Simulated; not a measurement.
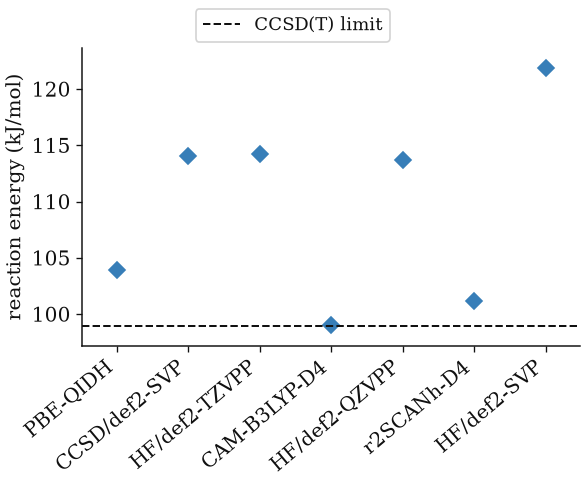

Electronic reaction energy of GeNH₂Br ([NH2][Ge][Br]) [singlet] + CH₃ClMgS (C[S][Mg][Cl]) → GeBrCl ([Cl][Ge][Br]) [singlet] + CH₅MgNS (C[S][Mg][NH2]) (SMILES in brackets) at several levels (functionals in def2-TZVPP unless a basis is named), isolated molecules at PBE0-D4 triple-zeta geometries, minima by their frequencies, no zero-point or thermal terms. The line is frozen-core CCSD(T) at the basis limit (MP2 extrapolated from triple and quadruple zeta, plus CCSD(T) less MP2 in a smaller set). PBE-QIDH holds a correlation term that converges slowly with the basis, so part of the distance to the limit is basis error. No dispersion term is added to PBE-QIDH. The distance of CCSD/def2-SVP and HF/def2-SVP to the limit includes basis error.

> What range do the values span, the line included?

From 99.0 kJ/mol (CCSD(T) limit) to 121.8 kJ/mol (HF/def2-SVP).

> Which level comes closest to the line (CCSD(T) limit), and which misses most?

Closest CAM-B3LYP-D4 (99.0 kJ/mol), against 99.0 kJ/mol; farthest HF/def2-SVP (121.8 kJ/mol).

Caveats: no scalar relativity up to krypton; outer-core shells are correlated without core-valence functions, which makes the correlated values less sure; one conformer of each flexible molecule.
